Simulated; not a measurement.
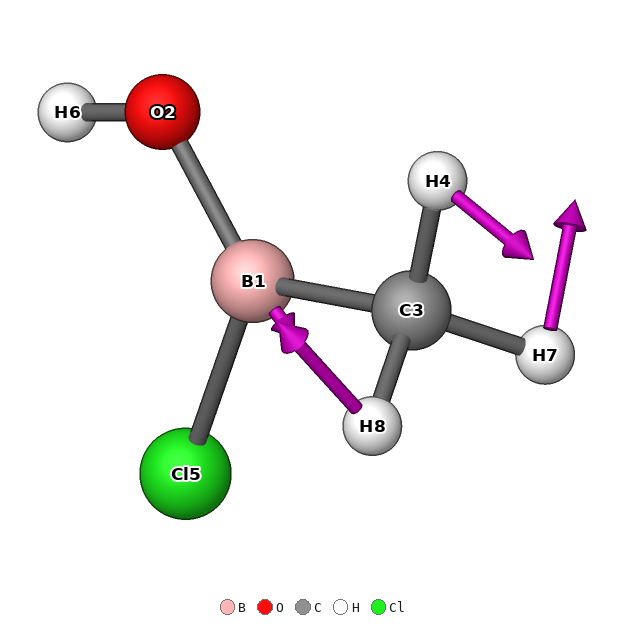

The arrows show one normal mode. Harmonic vibrations computed with RKS PBE0-D4/def2-TZVP at a stationary point of the same level.

At what wavenumber does it lie?

Answer. 1467 cm⁻¹; it is mode 14 of 18 counted from the lowest.

The PBE0-D4/def2-TZVP vibrational analysis behind this (8 atoms in its input) needed 1.7 min of wall time on 2 threads of Arm Neoverse V2. The host was shared, so the time is rough. The program was a development build.
